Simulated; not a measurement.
# CoSi2/Si/NiSi2: the effect of an inserted layer, part 2 of 8

Aim: how does a layer inserted at one face change the conductance of CoSi2/Si/NiSi2? The lower electrode is CoSi2 fluorite(111), the upper one NiSi2 fluorite(111); the barrier is Si diamond(111) (whole bilayers). In the first transport cell, after relaxation, the nearest pair of electrode and barrier is Si–Si at 2.38 Å, along the normal, at the lower face and Si–Si at 2.36 Å, along the normal, at the upper one. Added layers are forced onto the same net, whatever their own spacing. All share a net of side 3.79 Å, which strains the lower electrode by +0.0 %, the upper one by -1.3 % and the barrier by -2.0 %, against typed lattice constants near PBE's. The first steps treat the bulk electrodes alone.

PBE DFT, plane waves, PAW files (the session's first sound run).

So far. Step 2 (Layer spacing of the electrode, electrode CoSi2 …): Little changed from the start: no atom moved by 0.005 Å and no cell edge by 0.1 %.

### 3. Layer spacing of the electrode, electrode NiSi2 fluorite(111)

System of this step: Si2Ni (NiSi2). It takes space group R-3m (No. 166, trigonal). The conventional cell has a = 3.790 Å, b = 3.790 Å, c = 9.490 Å, α = 90.00°, β = 90.00°, γ = 120.00°. Nearest to Si lie 4 Ni at 2.33 to 2.37 Å. Ni has 8 Si at 2.33 to 2.37 Å nearest. Farther neighbours are not listed.

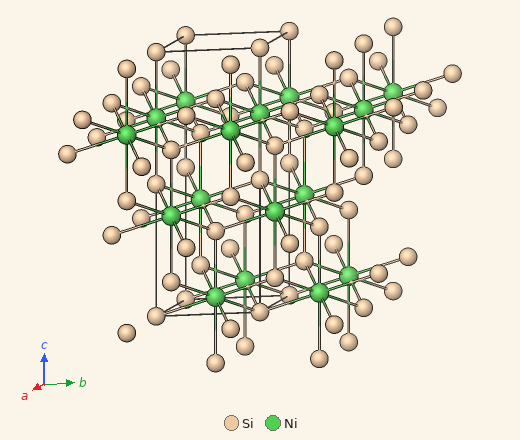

The cell of this step (silicon light orange, nickel green). Bonds to atoms that aren't drawn are left out. 2×2×1 cells are drawn. Some periodic images of atoms are drawn too.

The electrode is held to the junction's net and relaxed along the normal; its spacing is used for the ideal lead layers.

input.yaml reads:

```yaml
crystal:
  lattice:
    - [3.79, 0.0, 0.0]
    - [-1.895, 3.2822362803, 0.0]
    - [0.0, 0.0, 9.4900647171]
  atoms:
    - { symbol: Si, position: [0.0, 0.0, 0.0] }
    - { symbol: Ni, position: [0.3333333333, 0.6666666667, 0.0833333333] }
    - { symbol: Si, position: [0.6666666667, 0.3333333333, 0.1666666667] }
    - { symbol: Si, position: [0.3333333333, 0.6666666667, 0.3333333333] }
    - { symbol: Ni, position: [0.6666666667, 0.3333333333, 0.4166666667] }
    - { symbol: Si, position: [0.0, 0.0, 0.5] }
    - { symbol: Si, position: [0.6666666667, 0.3333333333, 0.6666666667] }
    - { symbol: Ni, position: [0.0, 0.0, 0.75] }
    - { symbol: Si, position: [0.3333333333, 0.6666666667, 0.8333333333] }
kpoints:
  mp_grid: { grid: [12, 12, 3] }
scf:
  occupations: { method: fermi_dirac, width: 0.1 }
  max_iter: 150
hamiltonian:
  xc: pbe
relax:
  f_tol: 0.01
  max_steps: 40
  cell: { fix: [a, b, angles] }
```

The run is started by

```
$ dft run input.yaml --threads 8 --pin off --max-ram 24576MiB --backend cpu --events-out ev --progress --plain --runs-dir out
```

Numbers of over 12 decimals in the logs are rounded to 6 here.

Output:

```text
[...]
Crystal: 9 atoms, lattice volume = 118.053 Å³
Basis set: ecut = 420 eV, 2299 PW (Γ), exchange–correlation on 54×54×128 points (8 copies of the dense FFT grid, shifted against one another)
Bands: 48, of which v1, the nominal top of the filled ones, is band 39 counted from 1 (38 counted from 0)
Symmetry: 36 space group operations
[...]
k-points: 50 of 432
[...]
SCF iter   1: F=—  HF=-21337.205520 eV  |F-HF|=—  |Δ(HF+E_count)|=         —  Δρ=1.04e-2  dr2=9.20e-2  ethr=1.77e-3  ⟨swp⟩=7.8  Hψ=10412  notcnv=0  defer=3
[...]
SCF iter   8: F=-21337.195054 eV  HF=-21337.195054 eV  |F-HF|=8.00e-11  |Δ(HF+E_count)|=   1.48e-7  Δρ=2.65e-6  dr2=1.20e-8  ethr=1.28e-10  ⟨swp⟩=4.2  Hψ=8522  notcnv=0
SCF 1 converged in 8 iterations: F = -21337.195054 eV  dr2 = 1.20e-8
[...]
relax step   1: F+E_penalty+E_count = -21337.19505447 eV  Δ(F+E_penalty+E_count) = +0.000e0 eV  max|allowed force component| = 2.062e-1 eV/Å  Δτ_max = 0.0000 Å  P = +3.974 GPa  Ω = 118.053 Å³  fix = [a, b, alpha, beta, gamma]  reactions: a +5.367, b +5.367 GPa  (8 SCF iters, dr2 threshold 1.00e-7 eV, accepted)
Crystal: 9 atoms, lattice volume = 118.603 Å³
Basis set: ecut = 420 eV, 2323 PW (Γ), exchange–correlation on 54×54×128 points (8 copies of the dense FFT grid, shifted against one another)
[...]
SCF iter   6: F=-21337.208094 eV  HF=-21337.208094 eV  |F-HF|=8.46e-9  |Δ(HF+E_count)|=   2.66e-7  Δρ=9.59e-6  dr2=1.11e-7  ethr=1.07e-9  ⟨swp⟩=3.0  Hψ=9299  notcnv=0
SCF 2 converged in 6 iterations: F = -21337.208094 eV  dr2 = 1.11e-7
relax step   2: F+E_penalty+E_count = -21337.20809444 eV  Δ(F+E_penalty+E_count) = -1.304e-2 eV  max|allowed force component| = 1.312e-1 eV/Å  Δτ_max = 0.0104 Å  P = +3.233 GPa  Ω = 118.603 Å³  energy of the carried Pulay correction = -1.623e-4 eV  fix = [a, b, alpha, beta, gamma]  reactions: a +4.657, b +4.657 GPa  (6 SCF iters, dr2 threshold 9.00e-7 eV, accepted)
Crystal: 9 atoms, lattice volume = 119.117 Å³
Basis set: ecut = 420 eV, 2349 PW (Γ), exchange–correlation on 54×54×128 points (8 copies of the dense FFT grid, shifted against one another)
[...]
SCF iter   6: F=-21337.214917 eV  HF=-21337.214917 eV  |F-HF|=3.43e-8  |Δ(HF+E_count)|=   3.25e-7  Δρ=9.82e-6  dr2=1.33e-7  ethr=1.15e-9  ⟨swp⟩=4.0  Hψ=8355  notcnv=0
SCF 3 converged in 6 iterations: F = -21337.214917 eV  dr2 = 1.33e-7
relax step   3: F+E_penalty+E_count = -21337.21491735 eV  Δ(F+E_penalty+E_count) = -6.823e-3 eV  max|allowed force component| = 4.970e-3 eV/Å  Δτ_max = 0.0156 Å  P = +2.560 GPa  Ω = 119.117 Å³  energy of the carried Pulay correction = -3.132e-4 eV  fix = [a, b, alpha, beta, gamma]  reactions: a +3.835, b +3.835 GPa  (6 SCF iters, dr2 threshold 9.00e-7 eV, accepted)
Basis set: ecut = 420 eV, 2349 PW (Γ), exchange–correlation on 54×54×144 points (8 copies of the dense FFT grid, shifted against one another)
[...]
SCF iter   6: F=-21337.215221 eV  HF=-21337.215221 eV  |F-HF|=7.28e-12  |Δ(HF+E_count)|=  6.58e-10  Δρ=1.24e-7  dr2=9.94e-12  ethr=1.00e-12  ⟨swp⟩=4.3  Hψ=8539  notcnv=0
SCF 4 converged in 6 iterations: F = -21337.215221 eV  dr2 = 9.94e-12
relax step   4: F+E_penalty+E_count = -21337.21522115 eV  Δ(F+E_penalty+E_count) = -3.038e-4 eV  max|allowed force component| = 5.033e-3 eV/Å  Δτ_max = 0.0000 Å  P = +2.561 GPa  Ω = 119.117 Å³  fix = [a, b, alpha, beta, gamma]  reactions: a +3.836, b +3.836 GPa  stress off target by 1.30e-2 GPa on what of the cell is left free  SCF on the basis re-selected at this cell (its energy is not comparable with the rows above)  (6 SCF iters)
basis re-selected at this cell: Δ(F+E_penalty+E_count) = -3.038e-4 eV, ΔP = +0.001 GPa vs the last step (what re-selecting the basis moved, of the pressure what is left beyond the Pulay correction that the steps carried, after the strain that the cell walked since its last selection, with what the two solves' SCF thresholds leave and, on support functions, any second-order correction that the steps lacked; it is no measure of the basis error at this ecutwfc). The dense FFT grid was sized anew with the basis: this SCF ran on 27×27×72 points, the steps before it on 27×27×64, so part of this shift can come from that change (see relax.cell in the input reference). [rest of the remark cut]
SCF converged after 6 iterations
Free energy (F): -21337.215221 eV
[...]
Internal energy: -21337.129131 eV  (E = F + TS)
E sigma→0 (E₀):  -21337.172176 eV
Entropy (-TS):   -0.086090 eV (-9.566 meV/atom)
Fermi energy:    13.165956 eV
[...]
--- Forces (eV/Å), atoms counted from 1 ---
  atom   1  Si     0.00000000    -0.00000000    -0.00503322
  atom   2  Ni     0.00000000     0.00000000     0.00000000
  atom   3  Si     0.00000000     0.00000000     0.00503322
  atom   4  Si     0.00000000     0.00000000    -0.00503322
  atom   5  Ni    -0.00000000     0.00000000     0.00000000
  atom   6  Si    -0.00000000     0.00000000     0.00503322
  atom   7  Si    -0.00000000     0.00000000    -0.00503322
  atom   8  Ni    -0.00000000    -0.00000000    -0.00000000
  atom   9  Si     0.00000000     0.00000000     0.00503322
  max |Σ_I F_I| component: 7.40e-17 eV/Å
--- Stress (GPa, compression-positive) ---
        3.835706      -0.000000      -0.000000
       -0.000000       3.835706      -0.000000
       -0.000000      -0.000000       0.013019
  P = ⅓ Tr σ = 2.5615 GPa (25.615 kbar)
--- Relaxed structure (3 steps of the walk, 3 accepted, 1 SCFs on fresh bases) ---
[...]
cell:  # Å, volume = 119.1171 Å³
    - [3.790000, 0, 0]
    - [-1.895000, 3.282236, 0]
    - [0, 0, 9.575581]
  atoms:
    - { symbol: Si, position: [-7.595085642787989e-19, 0, -0.00273207] }
    - { symbol: Ni, position: [0.333333, 0.666667, 0.083333] }
    - { symbol: Si, position: [0.666667, 0.333333, 0.169399] }
    - { symbol: Si, position: [0.333333, 0.666667, 0.330601] }
    - { symbol: Ni, position: [0.666667, 0.333333, 0.416667] }
    - { symbol: Si, position: [7.595085642787988e-19, 0, 0.502732] }
    - { symbol: Si, position: [0.666667, 0.333333, 0.663935] }
    - { symbol: Ni, position: [0, 0, 0.75] }
    - { symbol: Si, position: [0.333333, 0.666667, 0.836065] }
```

It took 7 s on 8 threads of Arm Neoverse V2, shared host; peak memory 0.74 GiB; 52 s of CPU time.

This run has no spin polarisation, although Ni can carry a moment.

Step by step:

```csv
step,energy less that of the first step (eV),largest force component (eV/Å),pressure (GPa),volume (Å³)
1,0.0000,0.2062,3.97,118.05
2,-0.0130,0.1312,3.23,118.60
3,-0.0199,0.0050,2.56,119.12
4*,-0.0202,0.0050,2.56,119.12
```

Relaxation steps marked * repeat the geometry before them on a plane-wave basis chosen anew for their cell, so energy and pressure can jump there.

Forces are held to the 36 operations that the run works with; a distortion that breaks them can't arise in this run.

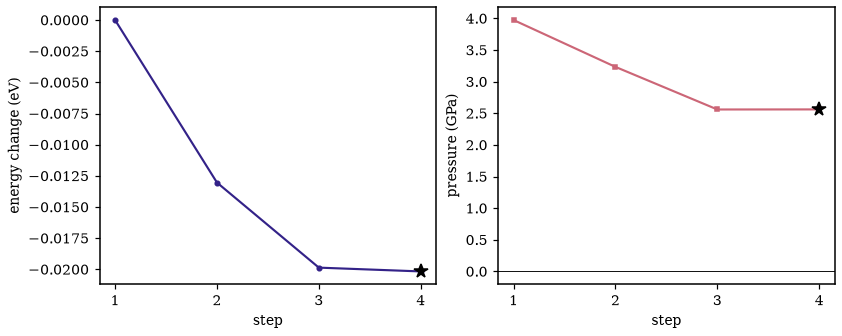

Energy and pressure along the relaxation. Stars mark steps on a basis chosen anew.

```csv
"conventional cell, symmetrised",before,after,change
a (Å),3.790,3.790,-0.0 %
b (Å),3.790,3.790,-0.0 %
c (Å),9.490,9.576,+0.9 %
volume (Å³/atom),13.12,13.24,+0.9 %
```

The atoms that moved most (Å, as changes of fractional coordinates times the final cell):

```csv
atom,dx,dy,dz,length
Si9,0.000,0.000,0.026,0.026
Si7,0.000,0.000,-0.026,0.026
Si3,0.000,0.000,0.026,0.026
Si1,0.000,0.000,-0.026,0.026
Si6,0.000,0.000,0.026,0.026
Si4,0.000,0.000,-0.026,0.026
```

This step gave:

- free energy: -21337.2152 eV
- Fermi energy: 13.17 eV
- pressure: 2.561 GPa

The relaxation ends with a largest force component of 0.0050 eV/Å.

(Continued in part 3 of 8.)

[Logs are printed without paths, hosts, clocks, repeated set-up lines and the standing remarks that a program may print on its own settings, such as how far it seeks lower states.]

[Hosts, paths, dates, database ids (printed as entryN), source tags and the programs' standing remarks are cut or masked in the printed files.]
